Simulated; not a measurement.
# Run report: C$_{2}$H$_{8}$OSiTe, nudged elastic band

System: C$_{2}$H$_{8}$OSiTe, SMILES OC([TeH])C[SiH3].
Method: RKS PBE0-D4/def2-SVP.

One setting was made poor on purpose. It belongs to a series of runs on one base structure; here: band between the two ends. Figures and captions count atoms from 1; the log counts them from 0 in places.

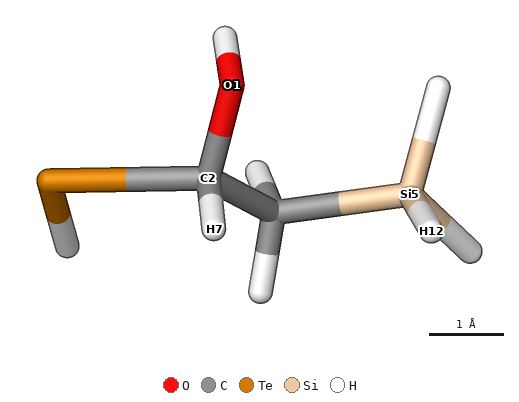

Fig. 1: The input geometry (stick view, seen at a tilt; atoms are numbered from 1 in the order of the input).

### Results in brief

| quantity | value |
| --- | --- |
| outcome | converged |
| highest image above the start | 0.099 eV |
| highest image above the end | 0.088 eV |
| hardware | 2 threads of Intel Xeon (Sapphire Rapids), 16 GiB of memory available, shared host |
| wall time | 12 min (CPU time 24 min) |
| peak memory | 0.37 GiB |

A deliberately poor setting: straight start. Whether the highest image is a saddle point, and of what order, was not checked.

### Input file
```yaml
crystal:
  periodic: [false, false, false]
  atoms:
    - { symbol: O, position_ang: [0.010506, 0.298303, 1.820556] }
    - { symbol: C, position_ang: [0.762249, -0.183055, 0.759488] }
    - { symbol: Te, position_ang: [1.688723, -2.125314, 1.343058] }
    - { symbol: C, position_ang: [-0.008373, -0.286204, -0.540684] }
    - { symbol: Si, position_ang: [-0.974502, 1.311629, -0.90425] }
    - { symbol: H, position_ang: [-0.725399, -0.309311, 1.972527] }
    - { symbol: H, position_ang: [1.613623, 0.502746, 0.650199] }
    - { symbol: H, position_ang: [1.406694, -2.840143, -0.134496] }
    - { symbol: H, position_ang: [-0.726949, -1.124512, -0.513465] }
    - { symbol: H, position_ang: [0.677942, -0.489925, -1.378278] }
    - { symbol: H, position_ang: [-1.42923, 1.283018, -2.32868] }
    - { symbol: H, position_ang: [-0.094625, 2.500515, -0.698618] }
    - { symbol: H, position_ang: [-2.180358, 1.427553, -0.032356] }
basis:
  gaussian: { orbitals: def2-SVP }
hamiltonian:
  xc: pbe0
  dispersion: d4
neb:
  order_check: false
  images: 5
  f_tol: 0.05
  max_iterations: 49
  initial_path: linear
  final_atoms:
    - { symbol: O, position_ang: [-0.34443965, 0.02179617, 1.64551694] }
    - { symbol: C, position_ang: [0.47491975, -0.44024298, 0.62695614] }
    - { symbol: Te, position_ang: [1.14958167, -2.51717932, 1.10566248] }
    - { symbol: C, position_ang: [-0.28149122, -0.34871426, -0.67514635] }
    - { symbol: Si, position_ang: [-0.99494965, 1.39397903, -0.94363545] }
    - { symbol: H, position_ang: [0.16251101, 0.05342342, 2.46547433] }
    - { symbol: H, position_ang: [1.42548946, 0.1188674, 0.5631411] }
    - { symbol: H, position_ang: [2.69447756, -2.24313809, 0.54545943] }
    - { symbol: H, position_ang: [-1.11563433, -1.06962105, -0.69148858] }
    - { symbol: H, position_ang: [0.38029533, -0.60887946, -1.51491501] }
    - { symbol: H, position_ang: [-1.33728233, 1.55989662, -2.39114925] }
    - { symbol: H, position_ang: [0.03463271, 2.41814426, -0.58247102] }
    - { symbol: H, position_ang: [-2.22780931, 1.62696826, -0.13840376] }
```

Command:
```bash
dft run input.yaml --threads 2 --pin off --max-ram 3072MiB --backend cpu --events-out ev --progress --plain --runs-dir out
```

### What the program printed
```
Engine: dft, x86_64-unknown-linux-gnu
Functional definition: PBE0
  parameter a = 0.25
  parameter kappa = 0.804
  parameter beta = 0.06672455060314922
  exchange = (1 - a)*pbe_x(kappa = kappa, mu = beta*pi^2/3) + a*exact_x
  correlation = pbe_c(beta = beta)
1472 factors; integrals over basis functions are off by at most 3.0e-4 eV
mean field evaluation 1: about -19402.7055 eV, gradient 4.9e1 eV
mean field evaluation 2: about -19397.0258 eV, gradient 6.9e1 eV
mean field evaluation 4: about -19408.0406 eV, gradient 3.3e0 eV
mean field evaluation 8: about -19408.0990 eV, gradient 1.1e-1 eV
mean field evaluation 16: about -19408.0991 eV, gradient 4.9e-5 eV
mean field -19408.09908744 eV, -713.2344861812 hartree, gradient 4.9e-5 eV, S^2 0.000000; 0 other end points of the search recorded, 0 dependent functions left out
the calculation of the forces begins
reference -19408.09911705 eV, -713.2344872696 hartree; 33, 33 occupied and 93, 93 virtual orbitals, 1472 factors
1472 factors; integrals over basis functions are off by at most 2.8e-4 eV
mean field evaluation 32: about -19408.0920 eV, gradient 3.6e-5 eV
mean field -19408.09199329 eV, -713.2342254761 hartree, gradient 3.7e-5 eV, S^2 0.000000; 0 other end points of the search recorded, 0 dependent functions left out
[... from here on the field's lines of each further geometry are left out, up to the last ...]
NEB iter   1: max|band force component| = 8.609e1 eV/Å  barrier→ = 15.2884 eV  barrier← = 15.2777 eV  Δτ_max = 0.1990 Å  (192 SCF iters)
NEB iter   2: max|band force component| = 2.441e1 eV/Å  barrier→ = 4.5255 eV  barrier← = 4.5148 eV  Δτ_max = 0.2000 Å  (175 SCF iters)
NEB iter   3: max|band force component| = 1.256e1 eV/Å  barrier→ = 1.6546 eV  barrier← = 1.6439 eV  Δτ_max = 0.1974 Å  (155 SCF iters)
NEB iter   4: max|band force component| = 4.742e0 eV/Å  barrier→ = 0.5854 eV  barrier← = 0.5747 eV  Δτ_max = 0.1454 Å  (153 SCF iters)
NEB iter   5: max|band force component| = 2.139e0 eV/Å  barrier→ = 0.3822 eV  barrier← = 0.3715 eV  Δτ_max = 0.1006 Å  (155 SCF iters)
NEB iter   6: max|band force component| = 9.007e-1 eV/Å  barrier→ = 0.3061 eV  barrier← = 0.2954 eV  Δτ_max = 0.0999 Å  (155 SCF iters)
NEB iter   7: max|band force component| = 5.709e-1 eV/Å  barrier→ = 0.2843 eV  barrier← = 0.2736 eV  Δτ_max = 0.1982 Å  (150 SCF iters)
NEB iter   8: max|band force component| = 7.726e-1 eV/Å  barrier→ = 0.2608 eV  barrier← = 0.2501 eV  Δτ_max = 0.1016 Å  (154 SCF iters)
NEB iter   9: max|band force component| = 9.497e-1 eV/Å  barrier→ = 0.2112 eV  barrier← = 0.2005 eV  Δτ_max = 0.0500 Å  (147 SCF iters)
NEB iter  10: max|band force component| = 6.484e-1 eV/Å  barrier→ = 0.2182 eV  barrier← = 0.2075 eV  Δτ_max = 0.0507 Å  (155 SCF iters)
NEB iter  11: max|band force component| = 2.095e-1 eV/Å  barrier→ = 0.2256 eV  barrier← = 0.2149 eV  CI = image 2  Δτ_max = 0.1002 Å  (150 SCF iters)
NEB iter  12: max|band force component| = 2.099e-1 eV/Å  barrier→ = 0.2416 eV  barrier← = 0.2309 eV  CI = image 2  Δτ_max = 0.0500 Å  (154 SCF iters)
NEB iter  13: max|band force component| = 2.182e-1 eV/Å  barrier→ = 0.2416 eV  barrier← = 0.2309 eV  CI = image 2  Δτ_max = 0.0310 Å  (148 SCF iters)
NEB iter  14: max|band force component| = 1.180e-1 eV/Å  barrier→ = 0.2381 eV  barrier← = 0.2274 eV  CI = image 2  Δτ_max = 0.0417 Å  (150 SCF iters)
NEB iter  15: max|band force component| = 7.591e-2 eV/Å  barrier→ = 0.2342 eV  barrier← = 0.2235 eV  CI = image 2  Δτ_max = 0.0500 Å  (141 SCF iters)
NEB iter  16: max|band force component| = 9.116e-2 eV/Å  barrier→ = 0.2299 eV  barrier← = 0.2192 eV  CI = image 2  Δτ_max = 0.0250 Å  (144 SCF iters)
NEB iter  17: max|band force component| = 8.649e-2 eV/Å  barrier→ = 0.2278 eV  barrier← = 0.2171 eV  CI = image 2  Δτ_max = 0.0500 Å  (138 SCF iters)
NEB iter  18: max|band force component| = 8.570e-2 eV/Å  barrier→ = 0.2233 eV  barrier← = 0.2126 eV  CI = image 2  Δτ_max = 0.0500 Å  (144 SCF iters)
NEB iter  19: max|band force component| = 7.975e-2 eV/Å  barrier→ = 0.2182 eV  barrier← = 0.2075 eV  CI = image 2  Δτ_max = 0.0500 Å  (149 SCF iters)
NEB iter  20: max|band force component| = 1.312e-1 eV/Å  barrier→ = 0.2129 eV  barrier← = 0.2022 eV  CI = image 2  Δτ_max = 0.0251 Å  (150 SCF iters)
NEB iter  21: max|band force component| = 8.037e-2 eV/Å  barrier→ = 0.2100 eV  barrier← = 0.1993 eV  CI = image 2  Δτ_max = 0.0500 Å  (138 SCF iters)
NEB iter  22: max|band force component| = 8.744e-2 eV/Å  barrier→ = 0.2043 eV  barrier← = 0.1936 eV  CI = image 2  Δτ_max = 0.0998 Å  (145 SCF iters)
NEB iter  23: max|band force component| = 9.550e-2 eV/Å  barrier→ = 0.1916 eV  barrier← = 0.1809 eV  CI = image 2  Δτ_max = 0.0999 Å  (150 SCF iters)
NEB iter  24: max|band force component| = 1.039e-1 eV/Å  barrier→ = 0.1781 eV  barrier← = 0.1674 eV  CI = image 2  Δτ_max = 0.0999 Å  (149 SCF iters)
NEB iter  25: max|band force component| = 1.139e-1 eV/Å  barrier→ = 0.1638 eV  barrier← = 0.1531 eV  CI = image 2  Δτ_max = 0.1001 Å  (150 SCF iters)
NEB iter  26: max|band force component| = 1.130e-1 eV/Å  barrier→ = 0.1495 eV  barrier← = 0.1388 eV  CI = image 2  Δτ_max = 0.1001 Å  (156 SCF iters)
NEB iter  27: max|band force component| = 1.207e-1 eV/Å  barrier→ = 0.1347 eV  barrier← = 0.1240 eV  CI = image 2  Δτ_max = 0.1012 Å  (148 SCF iters)
NEB iter  28: max|band force component| = 2.065e-1 eV/Å  barrier→ = 0.1214 eV  barrier← = 0.1107 eV  CI = image 2  Δτ_max = 0.0503 Å  (155 SCF iters)
NEB iter  29: max|band force component| = 1.156e-1 eV/Å  barrier→ = 0.1152 eV  barrier← = 0.1045 eV  CI = image 2  Δτ_max = 0.1005 Å  (151 SCF iters)
NEB iter  30: max|band force component| = 9.569e-2 eV/Å  barrier→ = 0.1050 eV  barrier← = 0.0943 eV  CI = image 2  Δτ_max = 0.1002 Å  (149 SCF iters)
NEB iter  31: max|band force component| = 6.227e-1 eV/Å  barrier→ = 0.0981 eV  barrier← = 0.0874 eV  CI = image 4  Δτ_max = 0.1964 Å  (150 SCF iters)
NEB iter  32: max|band force component| = 2.418e-1 eV/Å  barrier→ = 0.0994 eV  barrier← = 0.0887 eV  CI = image 4  Δτ_max = 0.2000 Å  (156 SCF iters)
NEB iter  33: max|band force component| = 1.751e-1 eV/Å  barrier→ = 0.0991 eV  barrier← = 0.0884 eV  CI = image 4  Δτ_max = 0.1970 Å  (142 SCF iters)
NEB iter  34: max|band force component| = 2.326e-1 eV/Å  barrier→ = 0.0989 eV  barrier← = 0.0882 eV  CI = image 4  Δτ_max = 0.1005 Å  (146 SCF iters)
NEB iter  35: max|band force component| = 2.260e-1 eV/Å  barrier→ = 0.0989 eV  barrier← = 0.0882 eV  CI = image 4  Δτ_max = 0.1002 Å  (138 SCF iters)
NEB iter  36: max|band force component| = 2.457e-1 eV/Å  barrier→ = 0.0989 eV  barrier← = 0.0882 eV  CI = image 4  Δτ_max = 0.0504 Å  (139 SCF iters)
NEB iter  37: max|band force component| = 1.233e-1 eV/Å  barrier→ = 0.0988 eV  barrier← = 0.0881 eV  CI = image 4  Δτ_max = 0.0502 Å  (142 SCF iters)
NEB iter  38: max|band force component| = 1.166e-1 eV/Å  barrier→ = 0.0988 eV  barrier← = 0.0881 eV  CI = image 4  Δτ_max = 0.0153 Å  (134 SCF iters)
NEB iter  39: max|band force component| = 9.921e-2 eV/Å  barrier→ = 0.0988 eV  barrier← = 0.0881 eV  CI = image 4  Δτ_max = 0.0132 Å  (113 SCF iters)
the calculation of the forces begins
reference -19408.06185552 eV, -713.2331179337 hartree; 33, 33 occupied and 93, 93 virtual orbitals, 1472 factors
1472 factors; integrals over basis functions are off by at most 3.0e-4 eV
mean field evaluation 1504: about -19408.0013 eV, gradient 1.9e-2 eV
mean field -19408.00129708 eV, -713.2308924518 hartree, gradient 3.5e-5 eV, S^2 0.000000; 1 other end points of the search recorded, 0 dependent functions left out
the calculation of the forces begins
reference -19408.00132677 eV, -713.2308935429 hartree; 33, 33 occupied and 93, 93 virtual orbitals, 1472 factors
NEB iter  40: max|band force component| = 3.486e-2 eV/Å  barrier→ = 0.0988 eV  barrier← = 0.0881 eV  CI = image 4  Δτ_max = 0.0000 Å  (256 SCF iters)
```

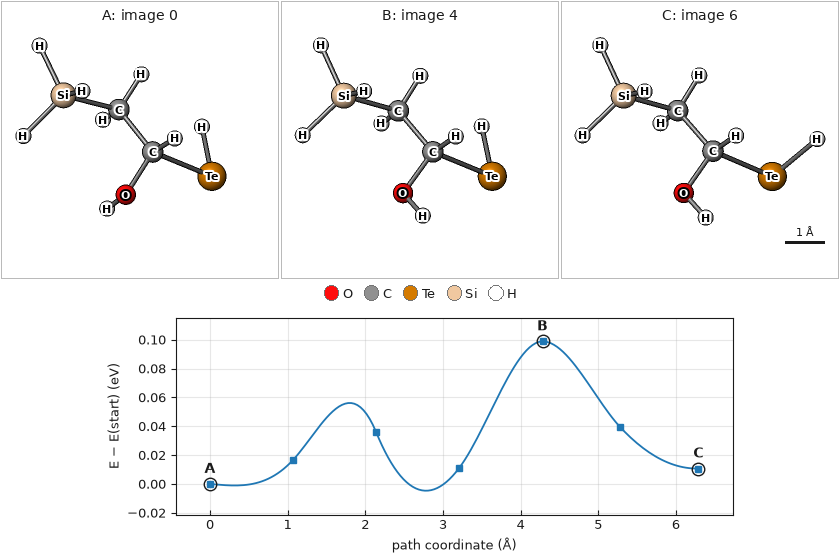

Fig. 2: Images of the last band (counted from 0; ball-and-stick, seen at a tilt) above the energy along the path; the line is a cubic interpolation that uses the forces. The highest image is number 4, 0.099 eV above the start and 0.088 eV above the end (the climbing image); the end lies 0.011 eV above the start. The path is 6.29 Å long. The band converged in 40 iterations.

```
Total energy: -19408.28783995 eV, -713.2414227080 hartree
Atom 0 at    -0.232638     0.103876     1.724779 Å, force     0.001265    -0.000534    -0.000413 eV/Å
Atom 1 at     0.664170    -0.254460     0.729752 Å, force    -0.001285     0.000348     0.000491 eV/Å
Atom 2 at     1.674404    -2.198751     1.221910 Å, force     0.000270    -0.000176    -0.000047 eV/Å
Atom 3 at    -0.074974    -0.334063    -0.583290 Å, force     0.000117     0.000449    -0.000206 eV/Å
Atom 4 at    -1.081918     1.247793    -0.901499 Å, force     0.000170    -0.000119    -0.000116 eV/Å
Atom 5 at     0.246608     0.380097     2.512783 Å, force    -0.000376     0.000184     0.000060 eV/Å
Atom 6 at     1.501981     0.459581     0.657487 Å, force     0.000018    -0.000053    -0.000026 eV/Å
Atom 7 at     1.491709    -2.799937    -0.317320 Å, force    -0.000080     0.000106     0.000022 eV/Å
Atom 8 at    -0.772494    -1.188041    -0.584974 Å, force    -0.000064    -0.000047     0.000132 eV/Å
Atom 9 at     0.633720    -0.486857    -1.411516 Å, force    -0.000004    -0.000151     0.000092 eV/Å
Atom 10 at    -1.438539     1.303493    -2.353820 Å, force     0.000035     0.000012     0.000049 eV/Å
Atom 11 at    -0.250412     2.447772    -0.573887 Å, force     0.000027    -0.000025    -0.000033 eV/Å
Atom 12 at    -2.341316     1.284797    -0.105403 Å, force    -0.000091     0.000004    -0.000005 eV/Å
Dipole moment:     0.147048     0.187069     0.025351 e Å
this run last wrote the band of iteration 40 to [file]
```

### The last band as extended XYZ (Å, eV, eV/Å)
```
13
Properties=species:S:1:pos:R:3:forces:R:3 image=0 energy=-19408.38665
O     0.0105    0.2983    1.8206    0.0011  -0.0010  -0.0037
C     0.7622   -0.1831    0.7595    0.0020  -0.0016   0.0052
Te    1.6887   -2.1253    1.3431   -0.0006  -0.0051  -0.0072
C    -0.0084   -0.2862   -0.5407   -0.0025   0.0020  -0.0080
Si   -0.9745    1.3116   -0.9042    0.0010  -0.0052  -0.0005
H    -0.7254   -0.3093    1.9725   -0.0002   0.0009   0.0021
H     1.6136    0.5027    0.6502   -0.0004   0.0012   0.0007
H     1.4067   -2.8401   -0.1345    0.0008   0.0045   0.0082
H    -0.7269   -1.1245   -0.5135   -0.0001   0.0005   0.0003
H     0.6779   -0.4899   -1.3783    0.0001  -0.0002   0.0012
H    -1.4292    1.2830   -2.3287    0.0001  -0.0002  -0.0013
H    -0.0946    2.5005   -0.6986    0.0018   0.0037   0.0006
H    -2.1804    1.4276   -0.0324   -0.0031   0.0003   0.0023
13
Properties=species:S:1:pos:R:3:forces:R:3 image=1 energy=-19408.36993
O     0.0235    0.2129    1.7792    0.0306   0.0214   0.0117
C     0.8256   -0.1576    0.7103    0.0024   0.0050   0.0032
Te    1.9593   -2.0241    1.1096    0.0074   0.0033   0.0059
C     0.0926   -0.2174   -0.6193   -0.0116  -0.0043   0.0103
Si   -1.0135    1.3037   -0.8984    0.0059  -0.0056   0.0035
H    -0.5951   -0.5013    1.9715   -0.0445  -0.0017  -0.0347
H     1.6302    0.5915    0.6589    0.0093   0.0029  -0.0145
H     0.7666   -2.9660    0.4249    0.0120   0.0023  -0.0188
H    -0.5489   -1.1136   -0.6894   -0.0085  -0.0050   0.0173
H     0.8171   -0.2938   -1.4459   -0.0089  -0.0152   0.0024
H    -1.4939    1.2865   -2.3154    0.0091   0.0036   0.0015
H    -0.2357    2.5583   -0.6678    0.0017  -0.0041   0.0142
H    -2.2074    1.2862   -0.0032   -0.0047  -0.0027  -0.0021
13
Properties=species:S:1:pos:R:3:forces:R:3 image=2 energy=-19408.35094
O    -0.2973   -0.1071    1.5859   -0.0529  -0.0729  -0.0132
C     0.7395   -0.2089    0.6685   -0.0613  -0.0118   0.0197
Te    1.9407   -2.0393    1.0193    0.0123  -0.0172  -0.0225
C     0.1421   -0.1416   -0.7176    0.0029  -0.0120  -0.0308
Si   -1.0445    1.3264   -0.9515    0.0107   0.0053  -0.0082
H    -0.0111   -0.4501    2.4380    0.1182   0.0940   0.1013
H     1.5085    0.5782    0.8035   -0.0336  -0.0052   0.0136
H     0.6267   -3.0082    0.6892    0.0085  -0.0033  -0.0108
H    -0.4419   -1.0560   -0.9156   -0.0079  -0.0024  -0.0117
H     0.9333   -0.0913   -1.4809   -0.0056   0.0023  -0.0057
H    -1.6241    1.2362   -2.3280    0.0274   0.0219  -0.0158
H    -0.2930    2.6155   -0.8332   -0.0045  -0.0026   0.0244
H    -2.1586    1.3116    0.0374   -0.0142   0.0039  -0.0404
13
Properties=species:S:1:pos:R:3:forces:R:3 image=3 energy=-19408.37532
O    -0.2561   -0.0596    1.6690   -0.0143  -0.0094  -0.0006
C     0.7031   -0.2239    0.6842    0.0139   0.0030  -0.0066
Te    2.0054   -2.0048    1.0026    0.0242   0.0160  -0.0162
C     0.0006   -0.2673   -0.6523    0.0084   0.0072  -0.0048
Si   -1.0617    1.2850   -0.9277   -0.0020   0.0023   0.0004
H     0.1737    0.0467    2.5245    0.0059  -0.0285  -0.0054
H     1.4570    0.5857    0.6945   -0.0003   0.0085   0.0006
H     0.9255   -3.0267    0.2573   -0.0453  -0.0152   0.0489
H    -0.6587   -1.1501   -0.7038    0.0122   0.0038  -0.0116
H     0.7328   -0.3575   -1.4680    0.0081   0.0118  -0.0055
H    -1.3657    1.4118   -2.3874   -0.0056   0.0015   0.0004
H    -0.2855    2.4904   -0.4988   -0.0065   0.0041  -0.0024
H    -2.3501    1.2356   -0.1792    0.0015  -0.0051   0.0028
13
Properties=species:S:1:pos:R:3:forces:R:3 image=4 energy=-19408.28781
O    -0.2326    0.1039    1.7248    0.0013  -0.0005  -0.0004
C     0.6642   -0.2545    0.7298   -0.0013   0.0003   0.0005
Te    1.6744   -2.1988    1.2219    0.0003  -0.0002   0.0000
C    -0.0750   -0.3341   -0.5833    0.0001   0.0004  -0.0002
Si   -1.0819    1.2478   -0.9015    0.0002  -0.0001  -0.0001
H     0.2466    0.3801    2.5128   -0.0004   0.0002   0.0001
H     1.5020    0.4596    0.6575    0.0000  -0.0001   0.0000
H     1.4917   -2.7999   -0.3173   -0.0001   0.0001   0.0000
H    -0.7725   -1.1880   -0.5850   -0.0001   0.0000   0.0001
H     0.6337   -0.4869   -1.4115    0.0000  -0.0002   0.0001
H    -1.4385    1.3035   -2.3538    0.0000   0.0000   0.0000
H    -0.2504    2.4478   -0.5739    0.0000   0.0000   0.0000
H    -2.3413    1.2848   -0.1054   -0.0001   0.0000   0.0000
13
Properties=species:S:1:pos:R:3:forces:R:3 image=5 energy=-19408.34743
O    -0.1715    0.1450    1.7179    0.0010   0.0013  -0.0010
C     0.6096   -0.3285    0.6717   -0.0051  -0.0053  -0.0022
Te    1.3720   -2.3496    1.2434   -0.0214  -0.0109   0.0024
C    -0.2151   -0.3635   -0.5895   -0.0081  -0.0011  -0.0007
Si   -1.1199    1.2824   -0.8858   -0.0005   0.0031   0.0000
H     0.3987    0.3947    2.4538    0.0058  -0.0012  -0.0030
H     1.5167    0.2823    0.5246    0.0001  -0.0121  -0.0058
H     2.2461   -2.5292   -0.1626    0.0475   0.0170   0.0101
H    -0.9704   -1.1646   -0.5381   -0.0119   0.0020   0.0010
H     0.4309   -0.5878   -1.4525   -0.0107  -0.0056  -0.0020
H    -1.5402    1.3444   -2.3207   -0.0024   0.0047   0.0007
H    -0.2006    2.4310   -0.6143    0.0048  -0.0006  -0.0012
H    -2.3359    1.4087   -0.0329    0.0008   0.0086   0.0018
13
Properties=species:S:1:pos:R:3:forces:R:3 image=6 energy=-19408.37595
O    -0.1308    0.1171    1.6722    0.0071  -0.0024   0.0009
C     0.5601   -0.3956    0.5850    0.0035   0.0068   0.0070
Te    1.3321   -2.4313    1.0930    0.0079  -0.0003  -0.0062
C    -0.3590   -0.3925   -0.6114   -0.0007  -0.0022  -0.0005
Si   -1.1359    1.3218   -0.8868   -0.0014   0.0030  -0.0014
H     0.4766    0.2047    2.4164   -0.0051  -0.0015  -0.0046
H     1.4832    0.1703    0.3661   -0.0053  -0.0019  -0.0004
H     2.7865   -2.1726    0.3225   -0.0076  -0.0004   0.0051
H    -1.1737   -1.1233   -0.4775   -0.0001   0.0014  -0.0008
H     0.1945   -0.6949   -1.5131    0.0000  -0.0008   0.0006
H    -1.6645    1.3954   -2.2850    0.0002  -0.0009   0.0026
H    -0.0892    2.3785   -0.7225   -0.0010  -0.0016  -0.0014
H    -2.2595    1.5879    0.0562    0.0023   0.0007  -0.0010
```
